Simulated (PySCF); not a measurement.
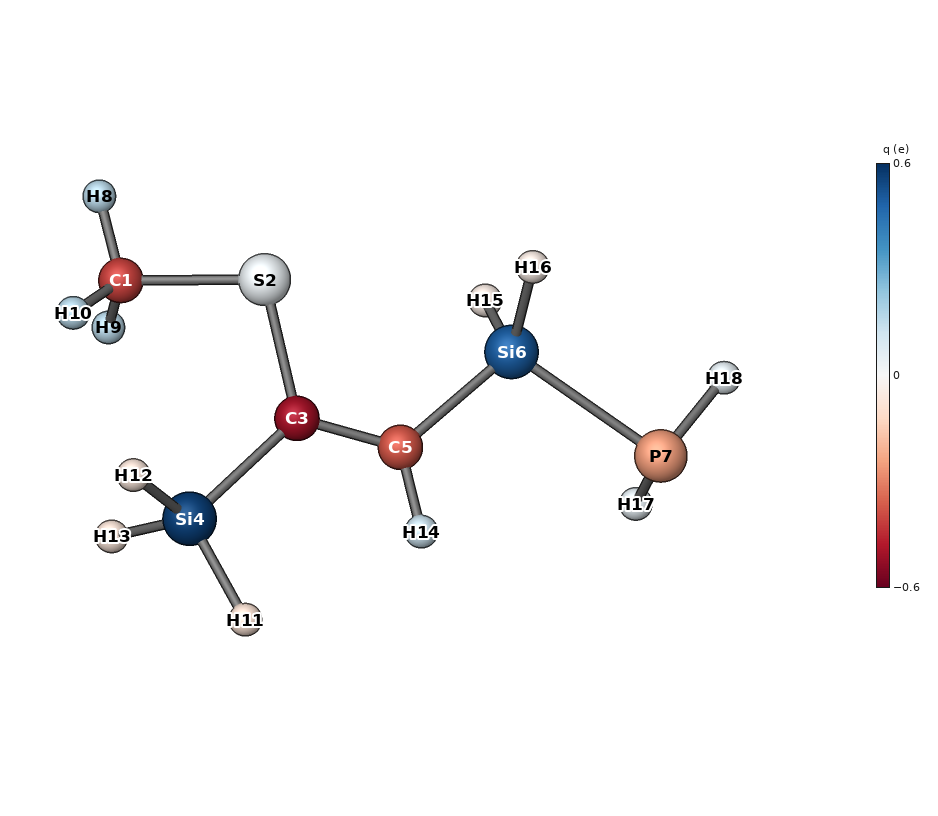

Atoms are coloured by their Mulliken charges. Computed geometry: GFN2-xTB optimisation. No frequency run is at hand to confirm it as a minimum. Level of theory: PBE0/pcSseg-1, gas phase (PySCF 2.14.0).

> Which atom carries the highest charge (most positive or least negative)?

Si4 (0.56 e).

> And the lowest?

C3 (−0.50 e).

List the Mulliken charges.

| atom | value (e) |
| --- | --- |
| C1 | −0.40 |
| S2 | 0.03 |
| C3 | −0.50 |
| Si4 | 0.56 |
| C5 | −0.37 |
| Si6 | 0.50 |
| P7 | −0.25 |
| H8 | 0.16 |
| H9 | 0.16 |
| H10 | 0.17 |
| H11 | −0.08 |
| H12 | −0.07 |
| H13 | −0.07 |
| H14 | 0.13 |
| H15 | −0.04 |
| H16 | −0.04 |
| H17 | 0.06 |
| H18 | 0.05 |

Mulliken values depend strongly on the basis set and can even reverse the polarity of a bond. The geometry is semi-empirical. Around P, Si such bond lengths and angles can be off by a tenth of an ångström or more and by several degrees, and values that hang on the shape move with them.

Timing: a run of the PBE0/pcSseg-1 NMR shielding calculation behind this (18 atoms in its input) took 33 s of wall time on one thread of Intel Xeon Platinum 8488C, with a peak memory of 0.85 GiB. The host was shared, so the time is rough.
